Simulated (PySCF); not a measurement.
C6H8GeO (SMILES C=C(C)C#C[C](=O)[GeH3])

Input file:

```
{"job": {"kind": "uv", "xc": "B3LYP", "basis": "def2-SVPD", "nstates": 8, "ntriplets": 3}, "charge": 0, "multiplicity": 1}
C     -1.785335     1.400383     0.896440
C     -1.671667     0.300357     0.150400
C     -2.840008    -0.487668    -0.360181
C     -0.391930    -0.180189    -0.206908
C      0.686947    -0.619274    -0.541864
C      2.009738    -1.025810    -0.837251
O      2.324927    -1.897522    -1.613057
Ge     3.408581     0.005524     0.180579
H     -2.749141     1.791299     1.175225
H     -0.919797     1.938396     1.243965
H     -2.786552    -1.513289     0.002839
H     -3.775495    -0.041807    -0.032554
H     -2.820856    -0.521116    -1.448771
H      4.773803    -0.425219    -0.243578
H      3.267521    -0.197040     1.659353
H      3.261666     1.481918    -0.036049
```

Launched as:

```sh
OMP_NUM_THREADS=1 python probes_run.py task.json out
```

Geometry: GFN2-xTB.

All numbers below come from B3LYP/def2-SVPD, SCF density, gas phase in PySCF.

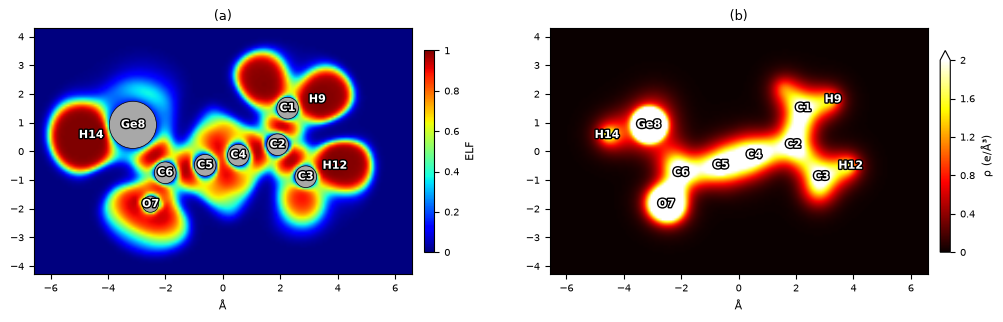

Figure 1. (a) ELF; (b) electron density on the plane of atoms C5, C6 and Ge8. Grey discs cover the atomic cores in the ELF map.

Q: Describe what can be read from this map.

A: The section cuts through C, O, Ge and H sites. C–O (1.21 Å): ρ at the midpoint is about 3.3 e/Å³; the ELF peaks at about 0.85 between the atoms (a multiple bond). C–C (1.21 Å): the density is about 2.7 e/Å³ at the midpoint; the ELF peaks at about 0.85 between the atoms; a short, multiple covalent bond. C–Ge (2.01 Å): ρ at the midpoint is about 0.83 e/Å³; the ELF peaks at about 0.95 in the valence shell of C, 0.7 Å from its nucleus, and is about 0.75 at the midpoint. C–H (1.08 Å): ρ at the midpoint is about 2 e/Å³; the ELF climbs to about 1 towards the hydrogen, as it does in any bond to H; a covalent bond by its length. C–C (1.33 Å): ρ is about 2.3 e/Å³ halfway; the ELF peaks at about 0.95 between the atoms; a multiple bond. The ELF also peaks beside O7, away from the bonds: lone-pair regions.

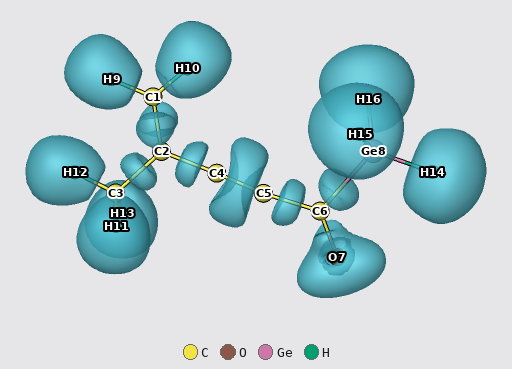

Figure 2. Isosurface of the ELF at 0.75 (cyan), seen at a tilt. Core shells and regions of very low density are left out.

Q: Where are the electrons localised?

A: At this value the surface marks out five regions between bonded C–C atoms (shared pairs), eight regions around hydrogen nuclei, one lobe of the valence shell of C pointing towards Ge (polar bonds) and one region on O in which the atom's valence shell and bonds are merged.

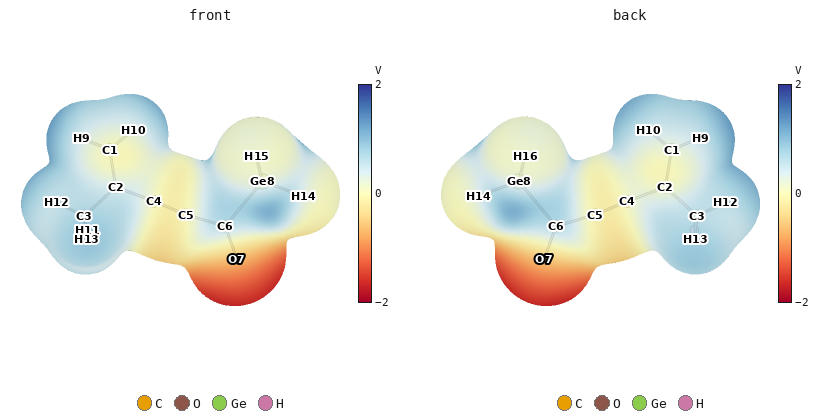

Figure 3. The molecular electrostatic potential painted on the density surface at 0.002 e/bohr³, seen from the front and from behind; the colour scale runs from red (negative) to blue (positive).

Q: Which sites attract a positive test charge, and which a negative one?

A: A positive charge is drawn to the negative regions and a negative charge to the positive ones. The most negative region (about −1.7 V) lies over O7, the most positive (about +1.2 V) over H9. O7 is a likely acceptor of a hydrogen bond.

Q: What dipole moment does the calculation give?

A: Its dipole moment is 4.11 D.

Time and hardware: the TDDFT B3LYP/def2-SVPD run behind this (16 atoms in its input) took 2.1 min (wall time) on one thread of Arm Neoverse N1, with a peak memory of 0.98 GiB. The host was shared with other jobs, which can slow a run.
